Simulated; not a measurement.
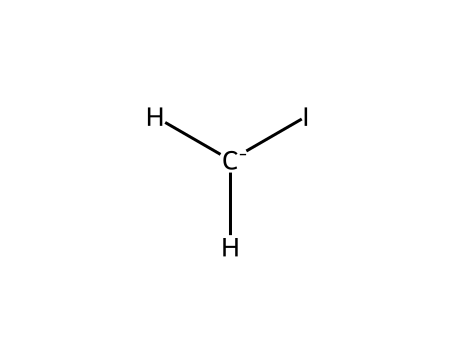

Source: calculation with the program.

Skeletal drawing of a molecule. The species has charge −1 and is a spin singlet.

### Transcribe the drawing into SMILES.

[CH2-]I

### What is the molecular formula?

CH2I, charge -1.

### An optimisation with PBE0-D4/def2-TZVPD gave a structure of which point group?

Cs.

The PBE0-D4/def2-TZVPD relaxation behind this (4 atoms in its input) took 39 s (wall time) on 2 threads of AMD EPYC 7571. The host was shared with other jobs. The program was a development build.
